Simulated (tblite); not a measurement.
# GFN1-xTB run of C2H6F2Sn (dimethyltin fluoride)

What is the vertical singlet–triplet gap of C2H6F2Sn (dimethyltin fluoride) at GFN1-xTB? Input form: an ASE script.

Program for the calculation: tblite 0.8.0.

20 further runs of the same task are left out: 20 set aside as unsound or not needed.

## (1) The structure to begin with

The species is C2H6F2Sn (11 atoms), meant as a singlet with charge 0. As SMILES, `[CH3][Sn]([CH3])([F])[F]`. The shape is that of a PBE0-D4/def2-TZVP optimisation.

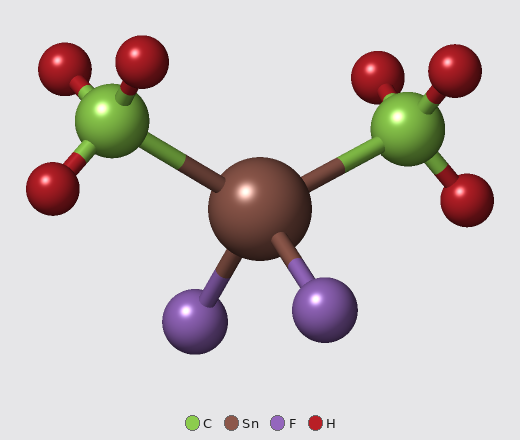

Viewed from a chosen angle; carbon green, tin brown, fluorine purple, hydrogen red.

## (2) Energy and forces at GFN1-xTB

run.py

```python
import json
import numpy as np
from ase import Atoms
from ase.units import Bohr
from tblite.ase import TBLite
from ase.units import kcal, mol as mol_
from ase.units import Debye

mol = Atoms(["C", "Sn", "C", "F", "F", "H", "H", "H", "H", "H", "H"], positions=Bohr * np.array([
    [-3.446294, 1.003067, 0.608303],
    [0.132281, 0.240751, -0.996075],
    [3.295871, -1.380823, 0.827511],
    [-0.493219, -1.799019, -3.935544],
    [1.286715, 3.374673, -2.423574],
    [-4.303095, -0.744174, 1.280478],
    [-3.248817, 2.328898, 2.171106],
    [-4.628884, 1.833790, -0.857936],
    [4.822581, -1.499120, -0.548399],
    [2.827030, -3.267714, 1.504411],
    [3.879797, -0.198043, 2.408267],
]))
start = mol.get_positions()

mol.calc = TBLite(
    method="GFN1-xTB",
    multiplicity=1,
    accuracy=0.1,
    spin_polarization=1.0,
)
print(f"Potential energy: {mol.get_potential_energy() / (kcal / mol_):.6f} kcal/mol")
print(f"Dipole: {np.linalg.norm(mol.get_dipole_moment()) / Debye:.4f} D")
print("Charges:", np.round(mol.get_charges(), 4))
print("Forces (eV/angstrom):")
for a, F in zip(mol, mol.get_forces()):
    print(f"{a.symbol:<2} {F[0]:11.6f} {F[1]:11.6f} {F[2]:11.6f}")
json.dump(dict(energy=mol.get_potential_energy(), forces=mol.get_forces().tolist(), dipole=mol.get_dipole_moment().tolist(), charges=mol.get_charges().tolist(),
               symbols=mol.get_chemical_symbols(), start=start.tolist(), final=mol.positions.tolist()), open("results.json", "w"))
```

Launch:

```
python run.py
```

What it wrote:

```text
------------------------------------------------------------
  cycle        total energy    energy error   density error
------------------------------------------------------------
      1     -20.13155112987  -2.0245590E+01   3.6962602E-01
      2     -20.25763971497  -1.2608859E-01   2.0721028E-01
      3     -20.25844416795  -8.0445298E-04   6.2896909E-02
      4     -20.25870980303  -2.6563508E-04   5.7821536E-03
      5     -20.25873902643  -2.9223408E-05   1.5949341E-03
      6     -20.25875689114  -1.7864702E-05   2.3167977E-04
      7     -20.25875717341  -2.8227642E-07   3.2365312E-05
      8     -20.25875717416  -7.4530604E-10   6.6316764E-06
      9     -20.25875717434  -1.7796253E-10   1.3023273E-06
------------------------------------------------------------

 total:                                   0.019 sec
Potential energy: -12712.562056 kcal/mol
Dipole: 6.2709 D
Charges: [-0.1018  0.5704 -0.1018 -0.3462 -0.3462  0.0485  0.0486  0.0656  0.0656
  0.0486  0.0485]
Forces (eV/angstrom):
C    -0.913974    0.246467    0.238415
Sn    0.058922    0.117667   -0.473546
C     0.846997   -0.375701    0.294133
F     0.014197    0.054771    0.156638
F    -0.045913   -0.120061    0.105326
H     0.195270    0.200487   -0.116070
H     0.061257   -0.189737   -0.229816
H     0.120298   -0.098381    0.196600
H    -0.165362    0.001685    0.185540
H    -0.019051    0.275056   -0.121202
H    -0.152639   -0.112254   -0.236018
```

Wall time 0.45 s (1 thread of Intel Xeon at 2.50GHz (Skylake/Cascade Lake), shared host).

## (3) The triplet at the same level

calc.py

```python
import json
import numpy as np
from ase import Atoms
from tblite.ase import TBLite
from ase.units import kcal, mol as mol_
from ase.units import Debye

system = Atoms(
    symbols=["C", "Sn", "C", "F", "F", "H", "H", "H", "H", "H", "H"],
    positions=[
        [-1.823700, 0.530800, 0.321900],
        [0.070000, 0.127400, -0.527100],
        [1.744100, -0.730700, 0.437900],
        [-0.261000, -0.952000, -2.082600],
        [0.680900, 1.785800, -1.282500],
        [-2.277100, -0.393800, 0.677600],
        [-1.719200, 1.232400, 1.148900],
        [-2.449500, 0.970400, -0.454000],
        [2.552000, -0.793300, -0.290200],
        [1.496000, -1.729200, 0.796100],
        [2.053100, -0.104800, 1.274400],
    ],
)
start = system.get_positions()

system.calc = TBLite(
    method="GFN1-xTB",
    charge=0,
    multiplicity=3,
    accuracy=0.1,
    spin_polarization=1.0,
)
print(f"Potential energy: {system.get_potential_energy() / (kcal / mol_):.6f} kcal/mol")
print(f"Dipole: {np.linalg.norm(system.get_dipole_moment()) / Debye:.4f} D")
for a, q in zip(system, system.get_charges()):
    print(f"{a.symbol}{a.index + 1} {q:+.4f}")
print("Forces (eV/angstrom):")
for a, F in zip(system, system.get_forces()):
    print(f"{a.symbol:<2} {F[0]:11.6f} {F[1]:11.6f} {F[2]:11.6f}")
json.dump(dict(energy=system.get_potential_energy(), forces=system.get_forces().tolist(), dipole=system.get_dipole_moment().tolist(), charges=system.get_charges().tolist(),
               symbols=system.get_chemical_symbols(), start=start.tolist(), final=system.positions.tolist()), open("results.json", "w"))
```

Launch:

```
python calc.py
```

What it wrote:

```text
------------------------------------------------------------
  cycle        total energy    energy error   density error
------------------------------------------------------------
      1     -19.97258953281  -2.0086628E+01   3.9253664E-01
      2     -20.10074034706  -1.2815081E-01   2.1420179E-01
      3     -20.10131349405  -5.7314699E-04   7.1116992E-02
      4     -20.10161347138  -2.9997733E-04   2.2518012E-02
      5     -20.10306627672  -1.4528053E-03   8.2009989E-03
      6     -20.10311100401  -4.4727291E-05   4.4543456E-03
      7     -20.10314123359  -3.0229573E-05   7.7155053E-04
      8     -20.10314307949  -1.8459090E-06   1.3795702E-04
      9     -20.10314309053  -1.1033560E-08   1.5147861E-05
     10     -20.10314309046   7.0617290E-11   1.3193661E-05
     11     -20.10314309074  -2.8094149E-10   7.7311217E-06
     12     -20.10314309086  -1.2224888E-10   4.1091928E-06
     13     -20.10314309090  -4.1637804E-11   1.8194010E-07
------------------------------------------------------------

 total:                                   0.027 sec
Potential energy: -12614.912745 kcal/mol
Dipole: 6.8513 D
C1 -0.0935
Sn2 +0.6300
C3 -0.0935
F4 -0.3658
F5 -0.3657
H6 +0.0401
H7 +0.0401
H8 +0.0641
H9 +0.0640
H10 +0.0401
H11 +0.0401
Forces (eV/angstrom):
C    -5.152666    1.132686    2.195736
Sn    0.202311    0.415901   -1.661426
C     4.581061   -2.308749    2.510942
F    -0.353948   -1.128356   -1.381708
F     0.591530    1.620080   -0.578982
H     0.437992    0.127294   -0.200078
H     0.312497   -0.239241   -0.306898
H     0.424264   -0.145869    0.000448
H    -0.419764    0.152072   -0.028689
H    -0.249065    0.368899   -0.220752
H    -0.374212    0.005284   -0.328593
```

Run time: 0.44 s. Hardware: 1 thread of Intel Xeon at 2.50GHz (Skylake/Cascade Lake), shared host.

## (4) Outcome

Level: GFN1-xTB.

| quantity | value |
| --- | --- |
| singlet: total energy | -20.25876 Eh |
| singlet: dipole moment | 6.27 D |
| singlet: largest force on an atom | 0.976 eV/Å |
| triplet: total energy | -20.10314 Eh |
| triplet: dipole moment | 6.85 D |
| triplet: largest force on an atom | 5.714 eV/Å |
| vertical energy of the triplet above the singlet | 4.234 eV |

**Reading.** At this shape the triplet lies 4.23 eV (409 kJ/mol) above the singlet. The largest force (singlet) is 0.98 eV/Å: the shape isn't a stationary point for this species at this level.
